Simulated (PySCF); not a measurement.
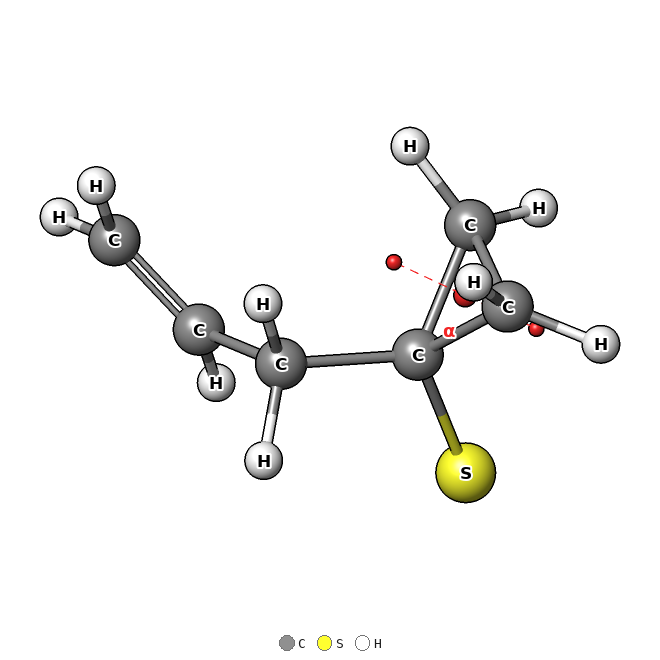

The small points mark where nucleus-independent chemical shifts (NICS) were computed: at the centre of each lettered ring and 1 Å above and below it. Charge −1, singlet. The computed structure is the end point of a GFN2-xTB optimisation. No frequency run is at hand to confirm it as a minimum. Level of theory: GIAO PBE0/pcSseg-1 NMR shielding, non-relativistic, gas phase (PySCF 2.14.0).

Give NICS(0), NICS(1) and the out-of-plane component NICS(1)zz for each ring (means of the two sides).

| ring | members | NICS(0) | NICS(1) | NICS(1)zz |
| --- | --- | --- | --- | --- |
| α | C3 | −43.2 | −8.0 | −21.5 |

Values in ppm.

The PBE0/pcSseg-1 NMR shielding run behind this (16 atoms in its input) took 82 s on one thread (processor not recorded).
